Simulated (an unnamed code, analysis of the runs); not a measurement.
# A defect in a wire: (4,0) C nanotube, N in place of one C, part 4 of 5

What does the defect do to the conductance?

unnamed code; DFT PBE, plane waves, PAW; relaxation of a wire's period (the session's first sound run).

So far, conductance of the lead as this run defines it (G₀): step 3 (the perfect wire) 3.00.

**5. Transmission between the leads**

This step: DFT PBE, plane waves, PAW; transmission of a junction in a wire (unnamed code).

The cell is now read as a scatterer between two semi-infinite leads, named by two sites one period apart. The scattering states in its self-consistent potential are matched to the leads' states at each energy. One point across is taken, as for a wire in vacuum.

The input, input.yaml:

```yaml
crystal:
  lattice:
    - [9.932, 0.0, 0.0]
    - [0.0, 9.932, 0.0]
    - [0.0, 0.0, 29.5143822369]
  atoms:
    - { symbol: C, position: [0.3301927751, 0.499977252, 0.00029528] }
    - { symbol: C, position: [0.4999772516, 0.669761728, 0.00029528] }
    - { symbol: C, position: [0.4999772516, 0.330192775, 0.00029528] }
    - { symbol: C, position: [0.6697617281, 0.499977252, 0.00029528] }
    - { symbol: C, position: [0.3301927751, 0.499977252, 0.047323768] }
    - { symbol: C, position: [0.4999772516, 0.669761728, 0.047323768] }
    - { symbol: C, position: [0.4999772516, 0.330192775, 0.047323768] }
    - { symbol: C, position: [0.6697617281, 0.499977252, 0.047323768] }
    - { symbol: C, position: [0.3799061101, 0.620048393, 0.071729675] }
    - { symbol: C, position: [0.3799061101, 0.37990611, 0.071729675] }
    - { symbol: C, position: [0.6200483931, 0.620048393, 0.071729675] }
    - { symbol: C, position: [0.6200483931, 0.37990611, 0.071729675] }
    - { symbol: C, position: [0.3799061101, 0.620048393, 0.118746516] }
    - { symbol: C, position: [0.3799061101, 0.37990611, 0.118746516] }
    - { symbol: C, position: [0.6200483931, 0.620048393, 0.118746516] }
    - { symbol: C, position: [0.6200483931, 0.37990611, 0.118746516] }
    - { symbol: C, position: [0.3301927751, 0.499977252, 0.143152422] }
    - { symbol: C, position: [0.4999772516, 0.669761728, 0.143152422] }
    - { symbol: C, position: [0.4999772516, 0.330192775, 0.143152422] }
    - { symbol: C, position: [0.6697617281, 0.499977252, 0.143152422] }
    - { symbol: C, position: [0.3301927751, 0.499977252, 0.190180911] }
    - { symbol: C, position: [0.4999772516, 0.669761728, 0.190180911] }
    - { symbol: C, position: [0.4999772516, 0.330192775, 0.190180911] }
    - { symbol: C, position: [0.6697617281, 0.499977252, 0.190180911] }
    - { symbol: C, position: [0.3799061101, 0.620048393, 0.214586818] }
    - { symbol: C, position: [0.3799061101, 0.37990611, 0.214586818] }
    - { symbol: C, position: [0.6200483931, 0.620048393, 0.214586818] }
    - { symbol: C, position: [0.6200483931, 0.37990611, 0.214586818] }
    - { symbol: C, position: [0.3799061101, 0.620048393, 0.261603659] }
    - { symbol: C, position: [0.3799061101, 0.37990611, 0.261603659] }
[... 19 lines left out ...]
    - { symbol: "N", position: [0.4999772516, 0.6646067836, 0.4284377505] }
[... 54 lines left out ...]
    - { symbol: C, position: [0.3799061101, 0.620048393, 0.928872532] }
    - { symbol: C, position: [0.3799061101, 0.37990611, 0.928872532] }
    - { symbol: C, position: [0.6200483931, 0.620048393, 0.928872532] }
    - { symbol: C, position: [0.6200483931, 0.37990611, 0.928872532] }
    - { symbol: C, position: [0.3799061101, 0.620048393, 0.975889373] }
    - { symbol: C, position: [0.3799061101, 0.37990611, 0.975889373] }
    - { symbol: C, position: [0.6200483931, 0.620048393, 0.975889373] }
    - { symbol: C, position: [0.6200483931, 0.37990611, 0.975889373] }
kpoints:
  mp_grid: { grid: [1, 1, 3] }
scf:
  occupations: { method: fermi_dirac, width: 0.05 }
hamiltonian:
  xc: pbe
output:
  transmission:
    e_range: [-1.26, 1.26]
    de: 0.035
    kmesh: [1, 1]
    reduced_basis: true
    leads: [[96, 0]]
  dos: { projected: true, e_range: [-4, 3] }
  write_potential: true
  write_density: true
  volumetric_format: npy
  elf: true
basis:
  ecutwfc: "350 eV"
```

On the command line:

```
> dft run input.yaml --threads 4 --pin off --max-ram 16384MiB --backend cpu --events-out ev --progress --plain --runs-dir out
```

Numbers of over 12 decimals in the logs are rounded to 6 here.

Log:

```text
[...]
Crystal: 112 atoms, lattice volume = 2911.435 Å³
Basis set: ecut = 350 eV, 43279 PW (Γ)
Bands: 337, of which v1, the nominal top of the filled ones, is band 225 counted from 1 (224 counted from 0)
Symmetry: 2 space group operations
[...]
k-points: 2 of 3 (time reversal used)
[...]
SCF iter   1: F=—  HF=-28152.827460 eV  |F-HF|=—  |Δ(HF+E_count)|=         —  Δρ=7.47e-3  dr2=1.67e0  ethr=1.77e-3  ⟨swp⟩=7.0  Hψ=3235  notcnv=0  defer=182
[...]
SCF iter   8: F=-28152.640526 eV  HF=-28152.640526 eV  |F-HF|=1.50e-9  |Δ(HF+E_count)|=   7.09e-8  Δρ=5.42e-7  dr2=9.93e-9  ethr=2.23e-11  ⟨swp⟩=26.5  Hψ=5012  notcnv=0
SCF 1 converged in 8 iterations: F = -28152.640526 eV  dr2 = 9.93e-9
[...]
transmission: 7 of 50 steps passed
transmission: 10 of 50 steps passed
[...]
transmission: 50 of 50 steps passed
WARN: The output density's exchange-correlation potential varies sharply where the density is thin. Do not read a vacuum level from v_tot or v_xc, or from such a field of the output density. On a cell that repeats whose density bears no net charge and no dipole along the vacuum's axis use v_es (v_loc + v_h of the components); under efield.dipole_correction with no amplitude use v_es + v_field, which holds any externa [...]
SCF converged after 8 iterations
Free energy (F): -28152.640526 eV
[...]
Internal energy: -28152.515200 eV  (E = F + TS)
E sigma→0 (E₀):  -28152.577863 eV
Entropy (-TS):   -0.125326 eV (-1.119 meV/atom)
Fermi energy:    -1.625802 eV
[...]
--- Band table (eV) ---
  k-point 0: bands = [... 221 lower, -1.9829, -1.9763, -1.9652, -1.9537, -1.2887, -1.2089, -1.0675, -1.0434, ... 108 higher]
  k-point 1: bands = [... 221 lower, -1.9508, -1.8269, -1.6605, -1.6211, -1.5294, -1.3173, -1.2770, -0.9538, ... 108 higher]
--- Transmission ---
  basis      : 725 plane waves across, 50 finite elements along
  points     : 1, standing for a mesh of 1 x 1
[...]
crystal 0  : C16, at the sites [96, 0], period 4.2163 Å, over 18.97 Å; its Hamiltonian steps by up to 12.0 meV
[...]
filled         : 11.8 meV over the level at which it is neutral
    channels       : 3.000000e0 a spin
[...]
junction   : crystal 0 to crystal 0, -0.36 to 24.94 Å
    transmission   : 2.884182e0 a spin
    conductance    : 2.2655e14 S/m² at 300 K (2.2655e14 on every other energy)
    error estimate : 0.0 % from the energy spacing and 0.0 % from band edges of the leads and from resonances (wavevectors taken as independent; lower de), 0.1 % from the steps of its leads' Hamiltonians or their offsets (lay more layers), 0.1 % from the distance to neutral
    resistance     : 1.7043e-4 Ω µm² beyond half of each lead's own
```

Run time: 18 min. Hardware: 4 threads of Arm Neoverse V1, shared host; peak memory 6.3 GiB.

Numbers from this step:

```
energy at zero smearing                                      : -28152.5779 eV
transmission at the energy nearest the Fermi level, one spin : 2.884
step of the lead's Hamiltonian                               : 12 meV
conductance of the junction                                  : 2.884 G₀
```

The transmission, one spin by energy, zero at the Fermi level:

```
energy (eV)  transmission, one spin
     -1.225                    1.70
     -1.190                    1.14
     -1.015                    2.66
     -0.805                    2.93
     -0.665                    3.97
     -0.595                    3.75
     -0.385                    3.06
     -0.210                    2.92
      0.000                    2.88
      0.210                    2.85
      0.385                    2.81
      0.595                    2.30
      0.805                   0.907
      1.015                    2.59
      1.190                    2.74
```

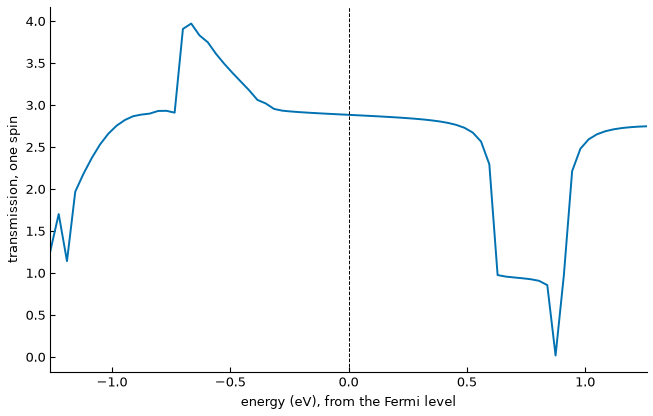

Transmission, one spin, plotted against energy.

The open channels of the lead, one spin by energy, zero at the Fermi level:

```
energy (eV)  open channels of the lead, one spin
     -1.190                                    3
     -1.015                                    3
     -0.805                                    3
     -0.595                                    5
     -0.385                                    5
     -0.210                                    3
      0.000                                    3
      0.210                                    3
      0.385                                    3
      0.595                                    3
      0.805                                    1
      1.015                                    3
      1.190                                    3
```

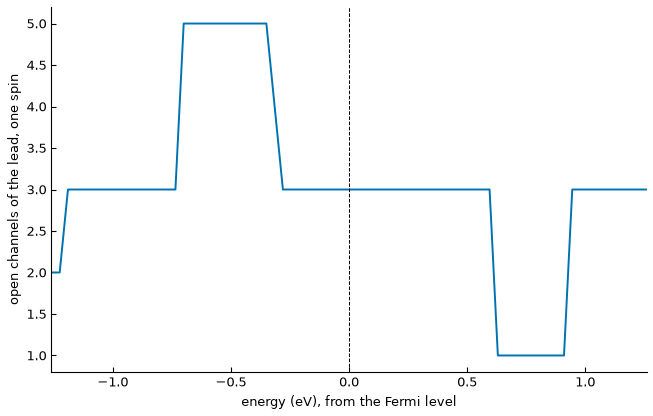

Open channels of the lead, one spin, plotted against energy.

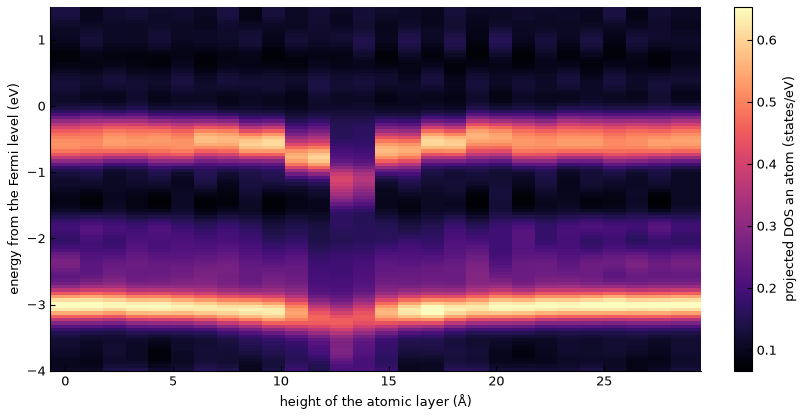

Projected DOS an atom over height of the atomic layer and energy from the Fermi level.  broadened by a Gaussian of 0.15 eV, since few k-points sample the long cell.

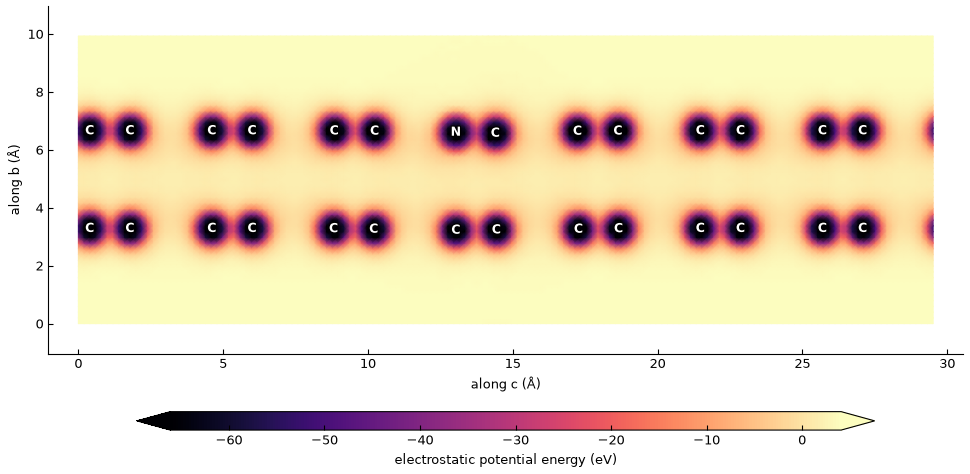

Electrostatic potential energy in the cb plane at fractional x = 0.500, with atoms of C and N within 0.2 Å of it. With pseudopotentials it is smooth inside the atoms' cores, unlike the true potential.

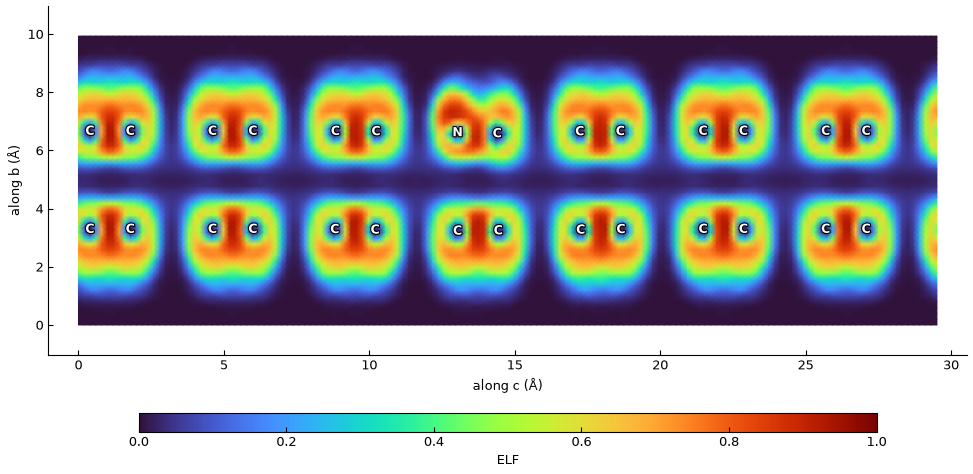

ELF in the cb plane at fractional x = 0.500, with atoms of C and N within 0.2 Å of it. It is the smooth field of the valence electrons, not physical close to the nuclei.

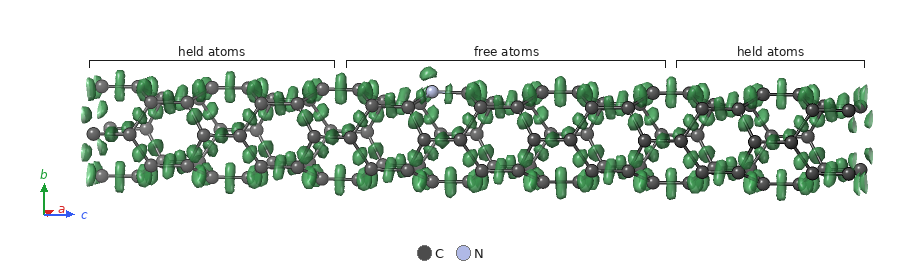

Surface of ELF = 0.85.

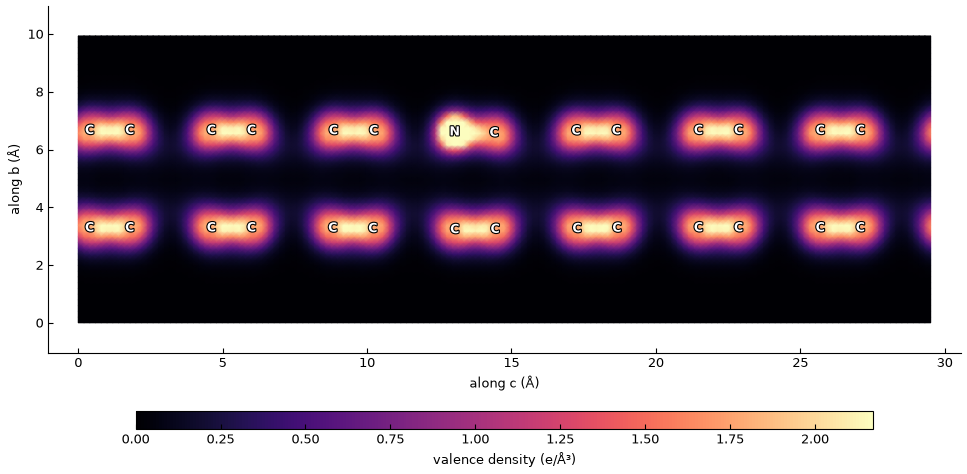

Valence density in the cb plane at fractional x = 0.500, with atoms of C and N within 0.2 Å of it. It is the smooth field of the valence electrons, not physical close to the nuclei.

By hand: the program gives 2.2655 × 10^14 S/m² over the cell's cross-section of 98.64 Å² = 9.864 × 10^-19 m², so one cell conducts 2.235 × 10^-4 S. Divided by G0 = 2e²/h = 7.748 × 10^-5 S this is 2.88 G0, a resistance of 4.47 kΩ.

The conductance is 2.88 G₀, with 3 channels a spin open in the lead. The lead's Hamiltonian steps by 12.0 meV, which the program lets pass, though it counts in the error estimate.

**6. Landauer integrals**

This step: Landauer integrals over the computed T(E), interpolated linearly between its energies (analysis of the runs above).

Conductance and thermopower are moments of T(E) over the thermal window; sliding the window along E stands for a gate that leaves T(E) rigid.

Numbers from this step:

- conductance at 300 K, interpolated from T(E): 2.884 G₀
- thermopower at 300 K: 0.3645 μV/K
- Lorenz number over L0: 0.9994

T(E) held rigid; rough near sharp steps of T(E). Conductance at 300 K against shift of the leads' level:

```
shift of the leads' level (eV)  conductance at 300 K (G₀)
                          -0.8                       2.96
                          -0.6                       3.73
                          -0.4                       3.13
                          -0.2                       2.92
                           0.0                       2.88
                           0.2                       2.85
                           0.4                       2.79
                           0.6                       1.88
                           0.8                      0.854
```

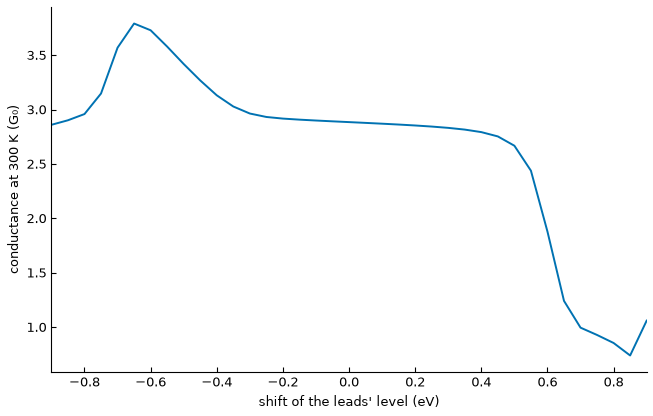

Conductance at 300 K, plotted against shift of the leads' level.

T(E) held rigid; rough near sharp steps of T(E). Table of thermopower at 300 K by shift of the leads' level:

```
shift of the leads' level (eV)  thermopower at 300 K (μV/K)
                        -0.900                        -2.85
                        -0.800                        -5.61
                        -0.700                        -14.1
                        -0.600                         4.17
                        -0.500                         6.61
                        -0.350                         4.03
                        -0.250                         1.15
                        -0.150                        0.453
                        -0.050                        0.370
                         0.050                        0.371
                         0.150                        0.421
                         0.250                        0.566
                         0.350                         1.03
                         0.500                         8.46
                         0.600                         49.2
                         0.700                         21.6
                         0.800                         14.9
                         0.900                        -84.7
```

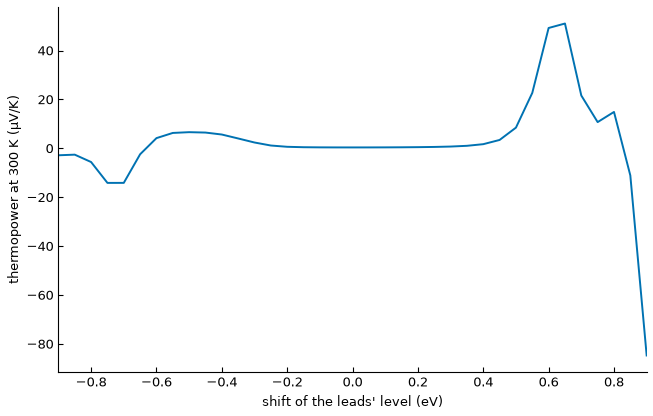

Thermopower at 300 K, plotted against shift of the leads' level.

The two levels move by half the bias each and T(E) is held rigid. Table of current from the zero-bias T(E) by bias:

```
bias (V)  current from the zero-bias T(E) (μA)
   0.000                                     0
   0.100                                  22.3
   0.200                                  44.7
   0.300                                  67.0
   0.400                                  89.4
   0.500                                   112
   0.600                                   134
   0.700                                   157
   0.800                                   179
   0.900                                   203
   1.000                                   226
   1.100                                   250
   1.200                                   272
   1.300                                   293
   1.400                                   311
   1.500                                   328
   1.600                                   343
   1.700                                   358
   1.800                                   372
   1.900                                   389
```

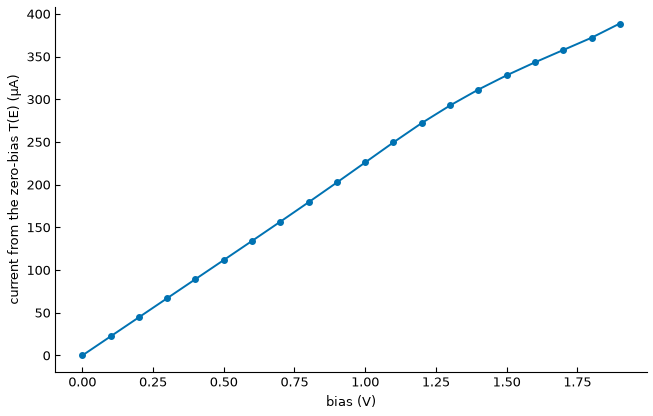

Current from the zero-bias T(E), plotted against bias.

By hand, Mott's formula: S = −(π²k²T/3e) d ln T/dE, and π²k²T/3e = 7.33 μV/K × eV at 300 K. The computed T is 2.89 at -0.070 eV and 2.87 at +0.070 eV, so d ln T/dE ≈ -0.0493 per eV and S ≈ 0.361 μV/K, against 0.364 from the integrals.

The thermopower is 0.364 μV/K. The Lorenz ratio is 1.00, where the Wiedemann-Franz law gives 1. Moving the level by up to 0.1 eV either way gives 0.36 to 0.39 μV/K.

(Part 4 of 5 ends here.)

[Logs are printed without paths, hosts, clocks, repeated set-up lines and the standing remarks that a program may print on its own settings, such as how far it seeks lower states.]

[Hosts, paths, dates, database ids (printed as entryN), source tags and the programs' standing remarks are cut or masked in the printed files.]
